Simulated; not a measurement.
# HF/def2-TZVPPD (core potential) run of AgI (SMILES [Ag][I])

What is the electronic atomisation energy of AgI at HF/def2-TZVPPD (core potential)? 

The calculation is run with an electronic-structure code.

### 1 Starting point

The species is AgI (2 atoms), typed as a singlet with charge 0. SMILES: `[Ag][I]`. Geometry: the measured bond length.

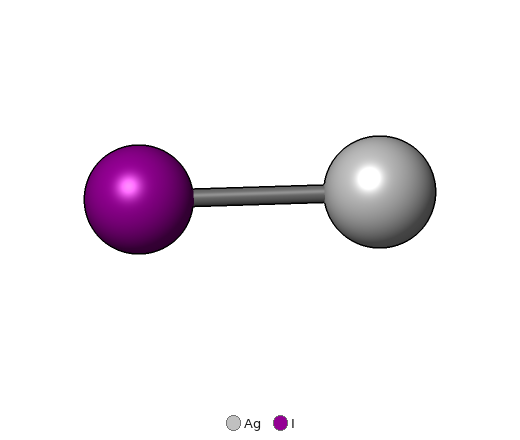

Viewed from a chosen angle; silver light grey, iodine purple.

### 2 The energy at HF/def2-TZVPPD (core potential)

molecule.yaml

```yaml
crystal:
  periodic: [false, false, false]
  atoms:
    - {symbol: Ag, position_ang: [0.000000, 0.000000, 0.000000]}
    - {symbol: I, position_ang: [0.000000, 0.000000, 2.544621]}
basis:
  gaussian: {orbitals: def2-TZVPPD.json}
hamiltonian: {xc: hf}
accuracy: high
output: {orbitals: {seedname: orbitals}}
```

The basis set def2-TZVPPD is read from a file made from the Basis Set Exchange's data (not shown).

The run is started by

```bash
$ dft run molecule.yaml --threads 1 --pin off --max-ram 3480MiB --events-out events.jsonl --progress --plain --runs-dir runs
```

What it wrote:

```text
Warning: RAYON_NUM_THREADS=1 ignored (pool sized by the plan → 1); use --threads N
Functional definition: HF
  name "HF"
  exchange = exact_x
  correlation = 0
1775 factors; integrals over basis functions are off by at most 3.4e-9 eV
mean field evaluation 1: about -12048.7310 eV, gradient 2.9e1 eV
mean field evaluation 2: about -12048.8214 eV, gradient 2.9e1 eV
mean field evaluation 4: about -12050.2082 eV, gradient 1.9e0 eV
mean field evaluation 8: about -12050.2658 eV, gradient 4.2e-1 eV
mean field evaluation 16: about -12050.2682 eV, gradient 1.3e-6 eV
mean field -12050.26824535 eV, -442.8391900515 hartree, gradient 3.8e-8 eV, S^2 0.000000; 0 other end points of the search recorded, 0 dependent functions left out
reference -12050.26824535 eV, -442.8391900515 hartree; 22, 22 occupied and 93, 93 virtual orbitals, 1775 factors
Total energy: -12050.26824535 eV, -442.8391900515 hartree
```

Wall time 3.9 s (1 thread of Arm Neoverse V2, shared host); peak memory 0.3 GiB.

### 3 The Ag atom

job.yaml

```yaml
crystal:
  periodic: [false, false, false]
  atoms:
    - symbol: Ag
      position_ang: [0.000000, 0.000000, 0.000000]
basis:
  gaussian:
    orbitals: def2-TZVPPD.json
magnetization:
  spin_polarized: true
  initial_magnetization: 1
hamiltonian:
  xc: hf
accuracy: high
```

The basis set def2-TZVPPD is read from a file made from the Basis Set Exchange's data (not shown).

The run is started by

```bash
$ dft run job.yaml --threads 1 --pin off --max-ram 3480MiB --events-out events.jsonl --progress --plain --runs-dir runs
```

What it wrote:

```text
Warning: RAYON_NUM_THREADS=1 ignored (pool sized by the plan → 1); use --threads N
[... 4 set-up lines as earlier in the session ...]
641 factors; integrals over basis functions are off by at most 1.9e-9 eV
mean field evaluation 1: about -3974.6166 eV, gradient 2.2e1 eV
mean field evaluation 2: about -3974.6185 eV, gradient 2.2e1 eV
mean field evaluation 4: about -3976.0326 eV, gradient 9.4e-1 eV
mean field evaluation 8: about -3976.0450 eV, gradient 6.9e-4 eV
mean field evaluation 16: about -3972.2929 eV, gradient 1.6e0 eV
mean field -3976.04499046 eV, -146.1169583395 hartree, gradient 1.1e-8 eV, S^2 0.751749; 0 other end points of the search recorded, 0 dependent functions left out
reference -3976.04499046 eV, -146.1169583395 hartree; 10, 9 occupied and 46, 47 virtual orbitals, 641 factors
Total energy: -3976.04499046 eV, -146.1169583395 hartree
```

Wall time 0.5 s (1 thread of Arm Neoverse V2, shared host).

### 4 The I atom at the same level

in.yaml

```yaml
crystal:
  periodic: [false, false, false]
  atoms:
    - symbol: I
      position_ang: [0.000000, 0.000000, 0.000000]
basis:
  gaussian:
    orbitals: def2-TZVPPD.json
magnetization:
  spin_polarized: true
  initial_magnetization: 1
hamiltonian:
  xc: hf
accuracy: high
```

The basis set def2-TZVPPD is read from a file made from the Basis Set Exchange's data (not shown).

The run is started by

```bash
$ dft run in.yaml --threads 1 --pin off --max-ram 3480MiB --events-out events.jsonl --progress --plain --runs-dir runs
```

What it wrote:

```text
Warning: RAYON_NUM_THREADS=1 ignored (pool sized by the plan → 1); use --threads N
[... 4 set-up lines as earlier in the session ...]
586 factors; integrals over basis functions are off by at most 2.8e-9 eV
mean field evaluation 1: about -8072.3087 eV, gradient 4.7e0 eV
mean field evaluation 2: about -8072.3095 eV, gradient 4.7e0 eV
mean field evaluation 4: about -8072.4874 eV, gradient 4.6e-1 eV
mean field evaluation 8: about -8072.4925 eV, gradient 5.6e-3 eV
mean field evaluation 16: about -8072.4925 eV, gradient 1.3e-8 eV
mean field evaluation 32: about -8072.4924 eV, gradient 3.8e-2 eV
mean field -8072.49252443 eV, -296.6586285410 hartree, gradient 1.3e-8 eV, S^2 0.759794; 0 other end points of the search recorded, 0 dependent functions left out
reference -8072.49252443 eV, -296.6586285410 hartree; 13, 12 occupied and 46, 47 virtual orbitals, 586 factors
Total energy: -8072.49252443 eV, -296.6586285410 hartree
```

Run time: 0.58 s. Hardware: 1 thread of Arm Neoverse V2, shared host; peak memory 0.09 GiB.

### 5 Outcome

At HF/def2-TZVPPD (core potential):

| quantity | value |
| --- | --- |
| molecule: total energy | -442.83919 Eh |
| molecule: HOMO energy | -8.93 eV |
| molecule: LUMO energy | -0.49 eV |
| molecule: HOMO–LUMO gap | 8.44 eV |
| Ag atom: total energy | -146.11696 Eh |
| Ag atom: ⟨S²⟩ | 0.752 |
| I atom: total energy | -296.65863 Eh |
| I atom: ⟨S²⟩ | 0.760 |
| electronic atomisation energy | 1.731 eV |

Taking the molecule apart into free atoms costs 1.73 eV (40 kcal/mol), before zero-point energy and without spin-orbit coupling. Hartree–Fock lacks the correlation of the bonding pairs, which as a rule makes this value much too low; in minimal bases other errors can mask that.
